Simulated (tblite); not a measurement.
## Geometry relaxation, with input and output: C7H10OSi (part 1 of 2)

System: C7H10OSi, SMILES C=C1C=C([SiH2]C)C=CO1.
Method: GFN2-xTB geometry optimisation, gas phase (tblite 0.8.0).

It belongs to a series of runs on one base structure; here: ring closed by a new C-C bond.

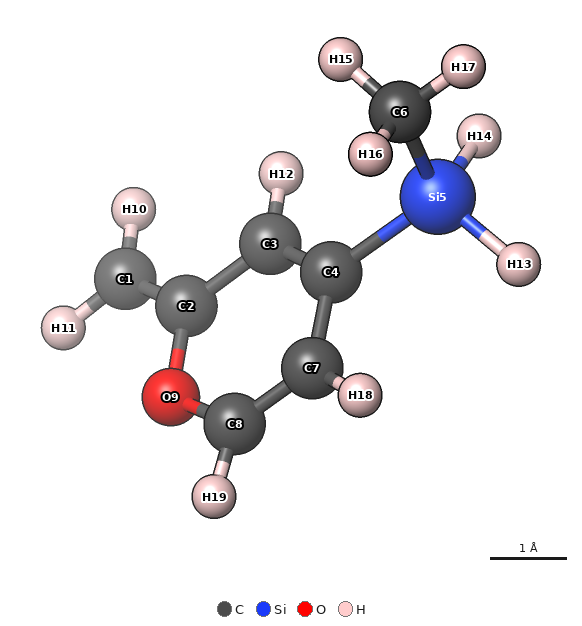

Fig. 1: The input geometry (ball-and-stick view, seen at a tilt; atoms are numbered from 1 in the order of the input). Bond lengths as drawn: C–C 1.32 to 1.46 Å, C–H 1.08 to 1.11 Å, C–O 1.37 to 1.40 Å, C–Si 1.84 to 1.85 Å and H–Si 1.48 to 1.50 Å.

**The input**
```
{"job": {"kind": "relax", "xc": "GFN2-xTB", "basis": "xTB"}, "charge": 0, "multiplicity": 1}
C     -2.772700     1.916600    -0.194500
C     -2.027900     0.841700     0.001100
C     -0.651100     0.723600    -0.482200
C      0.084000    -0.366400    -0.277200
Si     1.824000    -0.565100    -0.861900
C      3.039700     0.024100     0.391100
C     -0.499800    -1.469600     0.473000
C     -1.749200    -1.349400     0.932400
O     -2.538100    -0.243500     0.730300
H     -2.425800     2.779100    -0.740700
H     -3.796400     1.957400     0.193400
H     -0.270900     1.571800    -1.040000
H      2.083900    -1.990900    -1.171100
H      2.004100     0.214200    -2.125600
H      2.886800     1.090600     0.632600
H      2.953000    -0.542700     1.336700
H      4.071500    -0.085800     0.033300
H      0.059100    -2.388200     0.666300
H     -2.283800    -2.108100     1.495600
```

The first line tells a small driver script what to run in tblite; the rest is the geometry in Å.

Machine: 1 CPU thread, shared host.

Command:
```bash
OMP_NUM_THREADS=1 python <driver script> task.json out
```

**What the program printed**
```
step      E/eV     max force
  0    -702.48238    1.843
  1    -702.58473    1.087
  2    -702.60991    0.314
  3    -702.61749    0.215
  4    -702.62785    0.194
  5    -702.63142    0.158
  6    -702.63390    0.084
  7    -702.63507    0.078
  8    -702.63620    0.075
  9    -702.63690    0.076
 10    -702.63737    0.053
 11    -702.63776    0.054
 12    -702.63815    0.045
 13    -702.63839    0.039
 14    -702.63851    0.025
 15    -702.63860    0.025
 16    -702.63868    0.026
 17    -702.63877    0.026
 18    -702.63884    0.026
 19    -702.63891    0.018
 20    -702.63896    0.019
 21    -702.63902    0.021
 22    -702.63907    0.023
 23    -702.63912    0.016
 24    -702.63917    0.016
 25    -702.63921    0.017
 26    -702.63925    0.019
 27    -702.63930    0.022
 28    -702.63934    0.019
 29    -702.63939    0.019
 30    -702.63942    0.014
 31    -702.63945    0.013
 32    -702.63948    0.015
 33    -702.63952    0.017
 34    -702.63956    0.018
 35    -702.63959    0.017
 36    -702.63963    0.015
 37    -702.63967    0.016
 38    -702.63971    0.016
 39    -702.63974    0.012
 40    -702.63977    0.013
 41    -702.63980    0.015
 42    -702.63983    0.015
 43    -702.63986    0.014
 44    -702.63988    0.013
 45    -702.63990    0.014
 46    -702.63992    0.011
 47    -702.63994    0.011
 48    -702.63996    0.010
 49    -702.63998    0.014
 50    -702.64000    0.014
 51    -702.64002    0.014
 52    -702.64004    0.013
 53    -702.64008    0.014
 54    -702.64012    0.020
 55    -702.64018    0.021
 56    -702.64025    0.019
 57    -702.64031    0.015
 58    -702.64037    0.017
 59    -702.64043    0.016
 60    -702.64048    0.015
 61    -702.64051    0.012
 62    -702.64054    0.013
 63    -702.64056    0.011
 64    -702.64058    0.013
 65    -702.64060    0.013
 66    -702.64062    0.010
 67    -702.64064    0.010
```

**Trajectory as extended XYZ (Å, eV, eV/Å), 12 of the 68 frames kept, from step=0 to step=67**
```
19
Properties=species:S:1:pos:R:3:forces:R:3 step=0 energy=-702.48238
C    -2.7727    1.9166   -0.1945   -1.2530   0.6110   0.1780
C    -2.0279    0.8417    0.0011    0.9940  -1.0030   0.2340
C    -0.6511    0.7236   -0.4822   -0.9590   0.6700  -0.0490
C     0.0840   -0.3664   -0.2772   -0.0750  -0.9890   0.5350
Si    1.8240   -0.5651   -0.8619    0.3330  -0.4000  -1.7680
C     3.0397    0.0241    0.3911    0.9300   0.5460   1.3020
C    -0.4998   -1.4696    0.4730   -0.0670  -0.1230   0.1030
C    -1.7492   -1.3494    0.9324   -0.5940   0.7600  -0.1980
O    -2.5381   -0.2435    0.7303    0.5660  -0.2420  -0.1370
H    -2.4258    2.7791   -0.7407    0.0350  -0.2490   0.0980
H    -3.7964    1.9574    0.1934    0.5680   0.0070  -0.2250
H    -0.2709    1.5718   -1.0400   -0.0670  -0.1230   0.1000
H     2.0839   -1.9909   -1.1711   -0.0940   0.1550   0.0640
H     2.0041    0.2142   -2.1256   -0.0860  -0.1810   0.3270
H     2.8868    1.0906    0.6326    0.1120  -0.4940  -0.0560
H     2.9530   -0.5427    1.3367    0.1070   0.3310  -0.4290
H     4.0715   -0.0858    0.0333   -0.3470   0.0380   0.1590
H     0.0591   -2.3882    0.6663   -0.1780   0.5070  -0.1500
H    -2.2838   -2.1081    1.4956    0.0760   0.1790  -0.0880
19
Properties=species:S:1:pos:R:3:forces:R:3 step=6 energy=-702.63390
C    -2.7914    1.9037   -0.1833    0.0150   0.0040   0.0160
C    -2.0118    0.8333    0.0142   -0.0650  -0.0210  -0.0090
C    -0.6606    0.7108   -0.4811   -0.0260   0.0510   0.0130
C     0.0911   -0.3900   -0.2757   -0.0190   0.0290  -0.0400
Si    1.8508   -0.5765   -0.9184    0.0160   0.0000  -0.0180
C     3.0578    0.0330    0.4093    0.0630   0.0160   0.0300
C    -0.5163   -1.4607    0.4774   -0.0160  -0.0110  -0.0130
C    -1.7715   -1.3221    0.9213    0.0400  -0.0170   0.0130
O    -2.5352   -0.2359    0.7245   -0.0350  -0.0470   0.0490
H    -2.4230    2.7490   -0.7283    0.0320   0.0430  -0.0330
H    -3.7952    1.9557    0.1938    0.0170  -0.0630   0.0240
H    -0.2818    1.5567   -1.0298    0.0230   0.0420  -0.0530
H     2.0812   -2.0035   -1.1768    0.0110  -0.0050  -0.0450
H     2.0008    0.2215   -2.1389    0.0000  -0.0100  -0.0270
H     2.8982    1.0821    0.6437    0.0050  -0.0110  -0.0060
H     2.9644   -0.5284    1.3354   -0.0070   0.0000  -0.0210
H     4.0778   -0.0781    0.0553    0.0540   0.0260   0.0520
H     0.0448   -2.3592    0.6615   -0.0360  -0.0550   0.0530
H    -2.2900   -2.0821    1.4883   -0.0710   0.0260   0.0130
19
Properties=species:S:1:pos:R:3:forces:R:3 step=12 energy=-702.63815
C    -2.7905    1.9043   -0.1805   -0.0020  -0.0180   0.0050
C    -2.0150    0.8312    0.0135    0.0270  -0.0020  -0.0090
C    -0.6628    0.7128   -0.4827    0.0200  -0.0160  -0.0160
C     0.0891   -0.3898   -0.2813    0.0290  -0.0310   0.0100
Si    1.8571   -0.5751   -0.9225   -0.0340  -0.0030   0.0300
C     3.0676    0.0338    0.4084    0.0170   0.0120   0.0260
C    -0.5208   -1.4620    0.4749    0.0080   0.0080   0.0040
C    -1.7738   -1.3219    0.9246   -0.0120   0.0260  -0.0170
O    -2.5375   -0.2358    0.7272   -0.0310   0.0020   0.0120
H    -2.4202    2.7477   -0.7285   -0.0150   0.0280  -0.0050
H    -3.7931    1.9436    0.1998   -0.0070   0.0080   0.0090
H    -0.2850    1.5592   -1.0354   -0.0050  -0.0090  -0.0040
H     2.0843   -2.0025   -1.1906    0.0100   0.0200  -0.0210
H     2.0012    0.2187   -2.1472    0.0040   0.0000  -0.0080
H     2.9013    1.0821    0.6445    0.0020  -0.0160  -0.0090
H     2.9642   -0.5289    1.3332   -0.0030   0.0030  -0.0250
H     4.0956   -0.0700    0.0726   -0.0110   0.0040   0.0110
H     0.0324   -2.3637    0.6712    0.0020  -0.0120  -0.0020
H    -2.3038   -2.0745    1.4916    0.0020  -0.0030   0.0110
19
Properties=species:S:1:pos:R:3:forces:R:3 step=18 energy=-702.63884
C    -2.7894    1.9041   -0.1812   -0.0070   0.0060   0.0020
C    -2.0137    0.8305    0.0111    0.0070   0.0120  -0.0060
C    -0.6615    0.7084   -0.4852   -0.0050   0.0010  -0.0020
C     0.0909   -0.3934   -0.2792   -0.0040   0.0030  -0.0010
Si    1.8584   -0.5738   -0.9206   -0.0090  -0.0030  -0.0040
C     3.0699    0.0350    0.4096   -0.0040  -0.0010   0.0010
C    -0.5224   -1.4629    0.4778    0.0020   0.0010  -0.0050
C    -1.7768   -1.3198    0.9241    0.0070  -0.0020   0.0100
O    -2.5401   -0.2337    0.7277    0.0210   0.0040  -0.0140
H    -2.4262    2.7523   -0.7276    0.0030  -0.0050  -0.0010
H    -3.7907    1.9423    0.2037   -0.0020  -0.0010   0.0080
H    -0.2849    1.5547   -1.0393    0.0020  -0.0180  -0.0030
H     2.0890   -1.9971   -1.2010    0.0110  -0.0060  -0.0070
H     2.0016    0.2169   -2.1476   -0.0010   0.0140  -0.0010
H     2.9019    1.0826    0.6443    0.0000   0.0000   0.0090
H     2.9629   -0.5303    1.3314    0.0000   0.0050   0.0080
H     4.0986   -0.0680    0.0775   -0.0030  -0.0020  -0.0050
H     0.0278   -2.3671    0.6732   -0.0070   0.0020   0.0050
H    -2.3050   -2.0715    1.4938   -0.0100  -0.0080   0.0070
19
Properties=species:S:1:pos:R:3:forces:R:3 step=24 energy=-702.63917
C    -2.7899    1.9053   -0.1806    0.0110  -0.0010   0.0010
C    -2.0122    0.8322    0.0086   -0.0040  -0.0070   0.0040
C    -0.6608    0.7057   -0.4885   -0.0050  -0.0010  -0.0030
C     0.0905   -0.3966   -0.2790   -0.0070   0.0020  -0.0110
Si    1.8578   -0.5740   -0.9216    0.0130   0.0040  -0.0030
C     3.0680    0.0349    0.4111   -0.0060  -0.0040  -0.0050
C    -0.5229   -1.4643    0.4798   -0.0040  -0.0010   0.0030
C    -1.7768   -1.3186    0.9267   -0.0030  -0.0040  -0.0050
O    -2.5382   -0.2321    0.7261   -0.0010   0.0060   0.0070
H    -2.4292    2.7542   -0.7282   -0.0020  -0.0110   0.0040
H    -3.7897    1.9420    0.2096    0.0160   0.0000  -0.0040
H    -0.2811    1.5473   -1.0468   -0.0030   0.0020  -0.0050
H     2.0969   -1.9951   -1.2102    0.0000   0.0080   0.0020
H     2.0006    0.2227   -2.1461   -0.0050   0.0040   0.0150
H     2.9018    1.0823    0.6477   -0.0070   0.0050  -0.0050
H     2.9621   -0.5290    1.3338   -0.0030  -0.0090   0.0040
H     4.0963   -0.0685    0.0777    0.0000  -0.0020  -0.0010
H     0.0246   -2.3698    0.6764    0.0060   0.0020   0.0040
H    -2.3078   -2.0694    1.4962    0.0020   0.0090  -0.0010
19
Properties=species:S:1:pos:R:3:forces:R:3 step=30 energy=-702.63942
C    -2.7864    1.9054   -0.1790   -0.0030   0.0030  -0.0050
C    -2.0102    0.8313    0.0074   -0.0040   0.0000  -0.0020
C    -0.6612    0.7021   -0.4942    0.0020  -0.0040  -0.0020
C     0.0891   -0.4004   -0.2833    0.0040  -0.0030   0.0080
Si    1.8579   -0.5733   -0.9220    0.0010  -0.0010  -0.0040
C     3.0654    0.0338    0.4130    0.0000  -0.0010  -0.0020
C    -0.5236   -1.4653    0.4804   -0.0010  -0.0040   0.0010
C    -1.7772   -1.3181    0.9274    0.0010   0.0030   0.0080
O    -2.5364   -0.2301    0.7278   -0.0080  -0.0050   0.0000
H    -2.4289    2.7530   -0.7294    0.0110   0.0070  -0.0060
H    -3.7844    1.9417    0.2142   -0.0040   0.0050   0.0060
H    -0.2813    1.5415   -1.0555   -0.0070   0.0040  -0.0050
H     2.1040   -1.9911   -1.2170   -0.0030  -0.0020  -0.0010
H     1.9975    0.2326   -2.1399    0.0000   0.0070  -0.0020
H     2.8983    1.0817    0.6482   -0.0010  -0.0050   0.0030
H     2.9597   -0.5308    1.3356   -0.0030   0.0010  -0.0040
H     4.0933   -0.0698    0.0785    0.0010   0.0030   0.0080
H     0.0245   -2.3695    0.6811    0.0040  -0.0020  -0.0040
H    -2.3099   -2.0655    1.4993    0.0090  -0.0040   0.0030
```

Run time: the GFN2-xTB geometry optimisation behind this (19 atoms in its input) needed 0.86 s of wall time on one thread of Arm Neoverse N1, with a peak memory of 0.18 GiB. The machine was shared, so the time is rough.
